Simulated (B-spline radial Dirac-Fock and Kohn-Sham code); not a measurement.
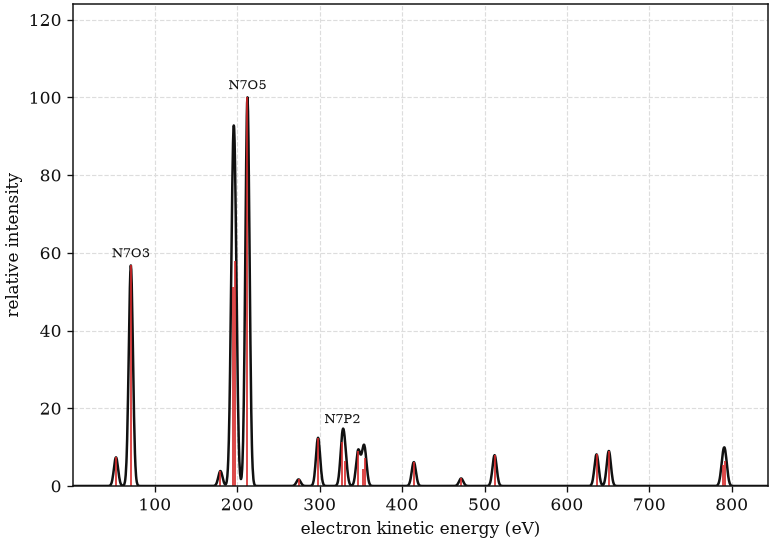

Figure. Auger and Coster–Kronig groups that fill an N5 (4d5/2) hole, broadened by 6.0 eV full width. Kinetic energies count from the vacuum level; very weak lines are left out. It refers to the ion Fm⁴⁺ in the configuration [Rn] 5f10. Level of theory: independent-particle Coulomb rates on relativistic LDA orbitals, configuration-average energies from Dirac–Fock; calculated with a B-spline radial atomic code. Widths ruled by Coster–Kronig decay come out up to twice the measured ones in this model.

Describe what the figure shows.

The strongest group is N5-N7O5 at 212.4 eV (25 % of the non-radiative width), followed by N5-N7O4 at 197.2 eV (15 %), N5-N7O3 at 70.91 eV (14 %), N5-N6O5 at 194.3 eV (13 %). The lines shown span 52.88 eV to 792.1 eV.
